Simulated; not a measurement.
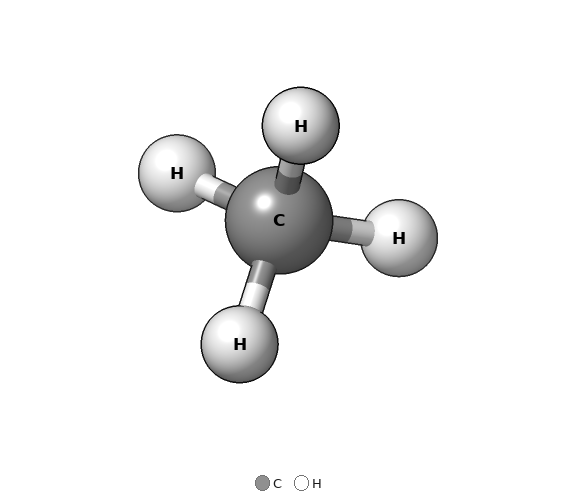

The picture shows a molecular structure as a ball-and-stick model.

**What is the molecular formula?**

CH4, 5 atoms: 1 carbon and 4 hydrogen.

**Count the bonded pairs by element.**

4 C–H. Sticks follow a distance rule.

The parts below concern this one geometry. Atoms keep their numbers from picture to picture. The computed structure is the end point of a PBE0-D4/def2-TZVP optimisation.

Symmetry

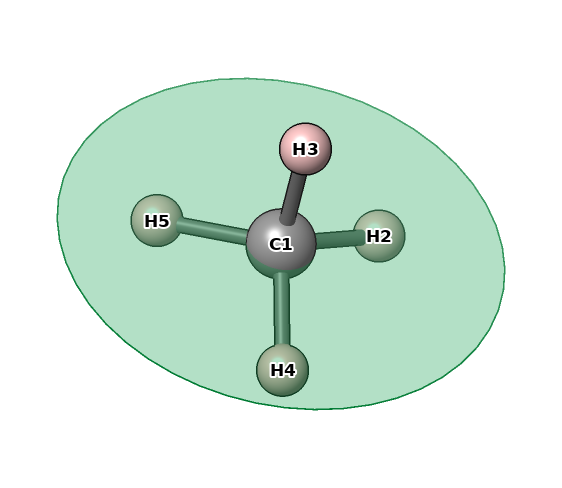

A disc through the centre of mass is drawn in. Distant atoms are faded towards the background colour.

**Is the plane of the disc a mirror plane of the structure?**

No. The point group is Td, with 4 C3 axes, 3 C2 axes, 3 S4 axes and 6 mirror planes, and this plane isn't one of its mirror planes.

Electronic properties

Properties computed with RKS PBE0-D4/def2-TZVPP.

**Give the HOMO energy (Kohn–Sham orbital) at this level.**

−10.98 eV.

**Give the LUMO energy (Kohn–Sham orbital) at this level.**

1.70 eV.

Vibrations

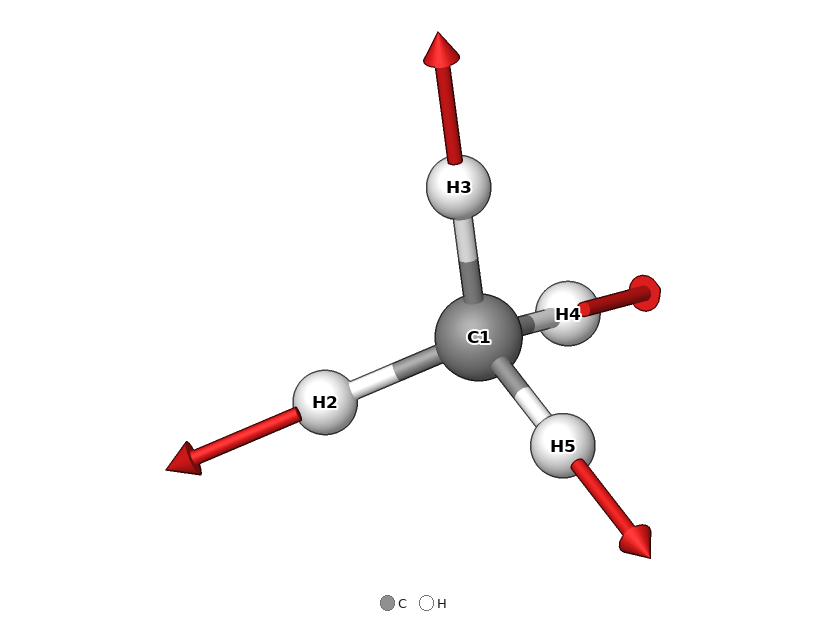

The arrows show one normal mode. Harmonic vibrations computed with RKS PBE0-D4/def2-TZVP at a stationary point of the same level.

**Describe the motion.**

Mostly in-phase stretching of 4 C–H bonds.

**At what wavenumber does it lie?**

3047 cm⁻¹; it is mode 6 of 9 counted from the lowest.

Charges

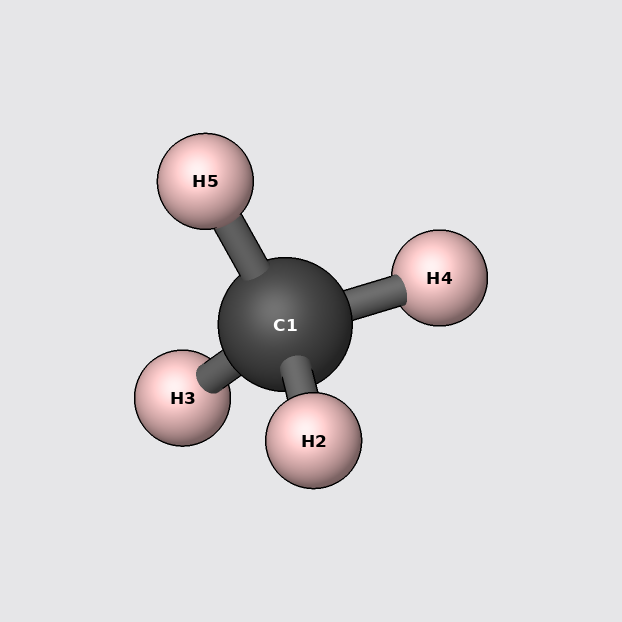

The questions are on Mulliken charges. Properties computed with RKS PBE0-D4/def2-TZVP.

Give the Mulliken charges atom by atom.

```
atom  value (e)
  C1      −0.53
  H2       0.13
  H3       0.13
  H4       0.13
  H5       0.13
```

Mulliken values depend strongly on the basis set and can even reverse the polarity of a bond.

Wall time of the runs with 5 atoms in the input: PBE0-D4/def2-TZVPP, 0.3 s; PBE0-D4/def2-TZVP relaxation, 0.85 s; PBE0-D4/def2-TZVP vibrational analysis, 2.6 s. They ran on 4 threads of Arm Neoverse V1. Launch command: `dft run in.yaml --threads 4 --pin off --events-out ev --progress --plain --max-ram 9574MiB`. This isn't a like-for-like benchmark. The hosts were shared with other jobs. The program was a development build.
